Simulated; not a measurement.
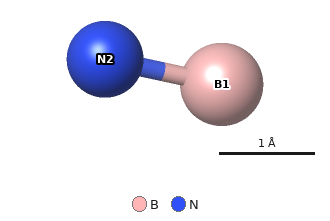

*The structure (ball-and-stick view, seen at a tilt; atoms are numbered from 1 in the order of the input).*

**Single-point calculation of BN**

- system: BN (boron nitride), multiplicity 3
- method: MP2/aug-cc-pVTZ, UHF

The geometry comes from this level: PBE0-D4/def2-TZVP.

## Input
```yaml
crystal:
  periodic: [false, false, false]
  atoms:
    - symbol: B
      position_ang: [-0.000000, -0.000000, -0.023520]
    - symbol: "N"
      position_ang: [0.000000, 0.000000, 1.291950]
basis:
  gaussian:
    orbitals: aug-cc-pVTZ
magnetization:
  spin_polarized: true
  initial_magnetization: 2
correlation:
  method: mp2
  frozen_orbitals: {B: 1, "N": 1}
```

Hardware: 1 thread of Arm Neoverse V1, 24 GiB of memory available, shared host.

Run as:
```bash
dft run run.yaml --threads 1 --pin off --max-ram 3480MiB --events-out events.jsonl --progress --plain --runs-dir runs
```

## What the program printed
```
Functional definition: HF
  name "HF"
  exchange = exact_x
  correlation = 0
552 factors; integrals over basis functions are off by at most 1.4e-3 eV
mean field evaluation 1: about -2148.0394 eV, gradient 1.7e1 eV
mean field evaluation 2: about -2148.0411 eV, gradient 1.7e1 eV
mean field evaluation 4: about -2149.7531 eV, gradient 3.0e0 eV
mean field evaluation 8: about -2150.1155 eV, gradient 5.0e-1 eV
mean field evaluation 16: about -2150.1485 eV, gradient 4.7e-6 eV
mean field evaluation 32: about -2148.4474 eV, gradient 2.8e-1 eV
mean field evaluation 64: about -2150.1459 eV, gradient 2.9e-1 eV
mean field evaluation 96: about -2148.4492 eV, gradient 9.0e-5 eV
mean field -2150.14845252 eV, -79.0164982073 hartree, gradient 1.5e-6 eV, S^2 2.045436; 14 other end points of the search recorded, 0 dependent functions left out
2 core orbitals not correlated: weight in the atoms' cores, before any rotation towards them, 1.000 or more for the frozen orbitals, at most 0.000 for the correlated occupied ones
reference -2150.14845252 eV, -79.0164982073 hartree; 5, 3 occupied and 85, 87 virtual orbitals, 552 factors
second order -6.06773307 eV of doubles, -0.00000000 eV of singles
Total energy: -2156.21618560 eV, -79.2394832849 hartree
```

## Key numbers

| quantity | value |
| --- | --- |
| outcome | converged |
| total energy | −79.239483 hartree |
| SCF energy | −79.016498 hartree |
| MP2 energy | −79.239483 hartree |
| correlation energy | −0.222985 hartree |
| basis functions | 92 |
| ⟨S²⟩ | 2.045 |
| SCF solution under orbital rotations | stable |
| wall time | 2.5 s |
| peak memory | 0.11 GiB |
